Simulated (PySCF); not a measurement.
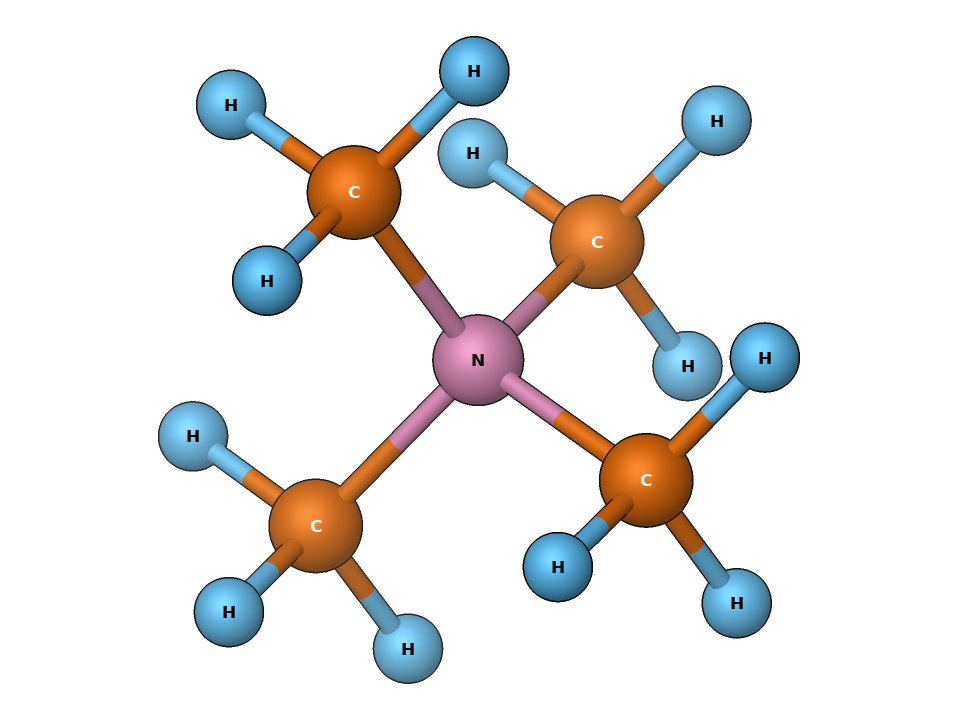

Ball-and-stick drawing of a structure.

The species has charge +1 and is a spin singlet. The geometry was computed by an optimisation with PBE0-D3(BJ)/def2-SVP. No frequency run is at hand to confirm it as a minimum.

Count the atoms of each element.

C4H12N(+), 17 atoms: 4 carbon, 12 hydrogen and 1 nitrogen.

Give a SMILES string for it.

C[N+](C)(C)C

How many atoms are distinct by symmetry?

3: 4 C, 1 N, 12 H.

Time and hardware: the PBE0-D3(BJ)/def2-SVP geometry optimisation behind this (17 atoms in its input) took 40 s (wall time) on one thread (processor not recorded).
